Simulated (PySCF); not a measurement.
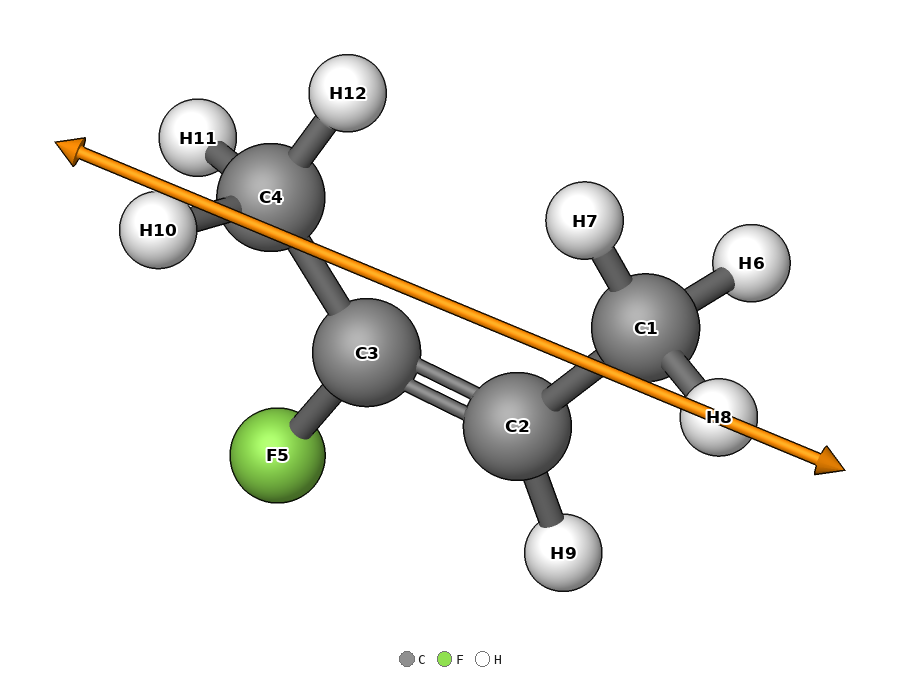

The double arrow shows the direction of the transition dipole to excited singlet state 2 (its length means nothing). Geometry: a distorted geometry made from a computed GFN2-xTB structure, not a minimum. Level of theory: TDDFT CAM-B3LYP/def2-SVPD, vertical, gas phase, core orbitals frozen in the response (PySCF 2.14.0).

Question. How is the transition polarised?

Answer. Nearly parallel to the C2–C3 bond.

Question. Where does the transition lie, and how strong is it?

Answer. 6.90 eV (180 nm), oscillator strength 0.34, mainly HOMO → LUMO+1 (weight 0.92); transition dipole 3.63 D.

The TDDFT CAM-B3LYP/def2-SVPD run behind this (12 atoms in its input) took 16 s (wall time) on one thread (processor not recorded).
